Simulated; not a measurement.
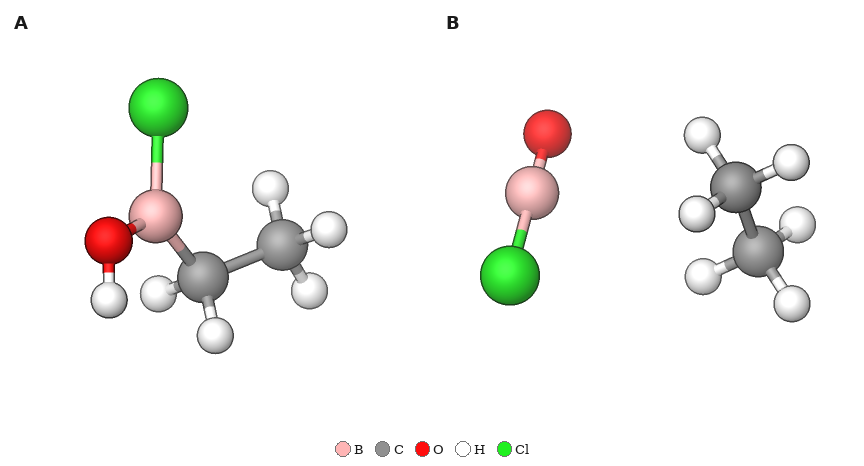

2 stationary structures of one formula. Geometries: PBE0-D4/def2-TZVP. Electronic energies: CCSD(T)/CBS (MP2 limit from def2-TZVPP and def2-QZVPP plus CCSD(T) − MP2), without zero-point energy. No frequency run is at hand to confirm each as a minimum. Each is one conformer, not always the lowest.

Question: Rank them by energy, lowest first.

Answer: A is lowest (a minimum); B lies 82.0 kJ/mol above it.

Give E(B) − E(A) in kJ/mol at these levels too: RHF/STO-3G; B2PLYP (frozen core)/def2-TZVPP; RHF-CCSD(T) (frozen core)/def2-TZVPP; PBE0-D4/def2-SVP; PBE-D4/STO-3G; r2SCAN0-D4/def2-TZVPP; B3LYP-D4/6-31G; RHF-MP2 (frozen core)/def2-QZVPP.

```json
{"level": "RHF/STO-3G", "E(B) − E(A) (kJ/mol)": "+121.5"}
{"level": "B2PLYP (frozen core)/def2-TZVPP", "E(B) − E(A) (kJ/mol)": "+68.2"}
{"level": "RHF-CCSD(T) (frozen core)/def2-TZVPP", "E(B) − E(A) (kJ/mol)": "+78.3"}
{"level": "PBE0-D4/def2-SVP", "E(B) − E(A) (kJ/mol)": "+99.3"}
{"level": "PBE-D4/STO-3G", "E(B) − E(A) (kJ/mol)": "+72.1"}
{"level": "r2SCAN0-D4/def2-TZVPP", "E(B) − E(A) (kJ/mol)": "+98.2"}
{"level": "B3LYP-D4/6-31G", "E(B) − E(A) (kJ/mol)": "+74.7"}
{"level": "RHF-MP2 (frozen core)/def2-QZVPP", "E(B) − E(A) (kJ/mol)": "+77.0"}
```

Run times: 16 of the runs behind this (inputs of 11 atoms) took 0.1 s to 1.9 min of wall time each (median 1.9 s), on 4 threads of Arm Neoverse V2. Of these: PBE-D4/STO-3G (2 runs), 0.35 s each; CCSD(T)/def2-TZVPP (2 runs), 1.8 to 1.9 min each. Each time covers all that its run computed. The hosts were shared, so the times are rough. The program was a development build.
